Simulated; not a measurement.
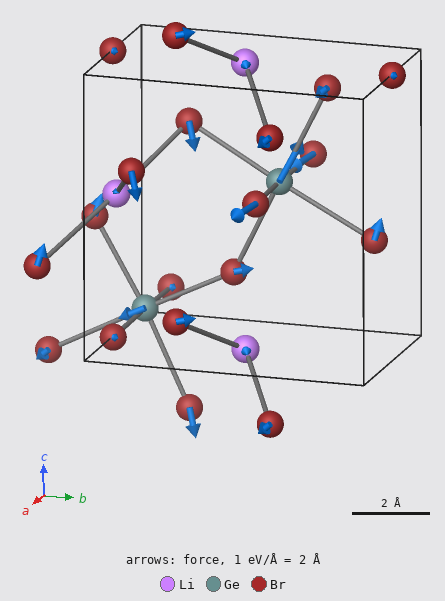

Starting geometry of a crystal of LiGeBr3 (a generated structure, set up in P1) (coarse preliminary run) with the computed forces as blue arrows. A ball-and-stick model of the cell of the calculation, seen slightly off an axis.

Theory: DFT PBE, scalar-relativistic, plane waves, PAW.

Input file:
```yaml
crystal:
  lattice:
    - [0.107138705, 0.0145884804, 5.3543209922]
    - [7.6565743322, -0.0111550973, 0.1507361159]
    - [-0.0111550973, 7.6997409451, 0.020524897]
  atoms:
    - { symbol: Li, position: [0.4981279663, 0.012388034, 0.4987487063] }
    - { symbol: Li, position: [0.5213755902, 0.4782944147, -0.0001030164] }
    - { symbol: Ge, position: [0.0144913175, 0.4959124949, 0.4971580612] }
    - { symbol: Ge, position: [0.0110290193, 0.0139268824, 0.0136030058] }
    - { symbol: Br, position: [0.0119518875, 0.8347974169, 0.3206355063] }
    - { symbol: Br, position: [-0.0013811227, 0.6654298976, 0.8364476311] }
    - { symbol: Br, position: [0.4612398239, 0.5029924657, 0.4973217207] }
    - { symbol: Br, position: [-0.0043680895, 0.168986195, 0.6769420648] }
    - { symbol: Br, position: [-0.0018353471, 0.3287176824, 0.1646929229] }
    - { symbol: Br, position: [0.4893689546, -0.0014454837, -0.0054466026] }
basis:
  ecutwfc: 420
kpoints:
  mp_grid: { grid: [4, 2, 2] }
hamiltonian:
  xc: pbe
scf:
  occupations: { method: gaussian, width: 0.1 }
  lower_state_search: "off"
output:
  forces: true
  stress: true
  eigenvalues: true
relax:
  adjacent_minimum: "off"
  f_tol: 0.025
  max_steps: 60
  cell: { stress_tol: 0.25 }
```

Run as
```bash
dft run input.yaml --threads 1 --pin off --max-ram 2560MiB --backend cpu --events-out ev --progress --plain --runs-dir out
```

What follows when this structure is relaxed?

It isn't relaxed: the largest force vector, on Ge3, is 0.73 eV/Å. The final displacements have little in common with the starting forces (cosine between the two patterns 0.04). The largest move relative to the cell is that of Li2, 2.56 Å along [3 −2 −1]. Largest moves by element: Li 2.56 Å, Br 1.72 Å, Ge 0.87 Å. The volume changes by +23.0 %, with a 5.355 → 6.438 Å (+20.2 %), b 7.658 → 7.847 Å (+2.5 %), c 7.700 → 7.956 Å (+3.3 %), α 90.2° → 87.2°, β 89.7° → 91.0°, γ 87.7° → 104.8°. Among the contacts that change: Li1–Br5 3.310 → 7.495 Å, Ge4–Br10 2.805 → 4.821 Å, Li2–Br8 4.203 → 2.555 Å, Ge4–Br8 2.855 → 4.372 Å. New near contacts form: Li1–Br10 (3.82 → 2.62 Å), Li1–Br5 (3.29 → 2.61 Å), Li1–Br7 (3.75 → 2.54 Å), Li2–Br10 (3.68 → 2.69 Å). Near contacts open: Ge4–Br10 (2.81 → 4.82 Å), Ge4–Br8 (2.85 → 4.37 Å). Among the angles between lasting bonds that change: Br6–Ge3–Br7 89.8° → 99.8°, Br6–Ge3–Br8 87.3° → 92.8°, Br5–Ge4–Br10 92.3° → 96.7°. The space group stays P1 (No. 1). The energy falls by 180 meV per atom in 33 accepted moves (36 points after the start). Largest force component: 0.68 eV/Å at the start, 0.024 eV/Å at the end. Pressure: 0.27 GPa at the start and 0.00 GPa at the end. The line search rejected the trial step at point 22 of the run, counted from 0. The SCF was repeated twice at an unchanged geometry on a basis and grid sized afresh for the cell, which shifted the energy by 2.8 meV per atom at most.

The PBE cell relaxation behind this (10 atoms in its input) took 4.2 min of wall time on one thread of Intel Xeon 6975P-C (Granite Rapids), with a peak memory of 0.6 GiB. The host was shared, so the time is rough. The program was a development build.
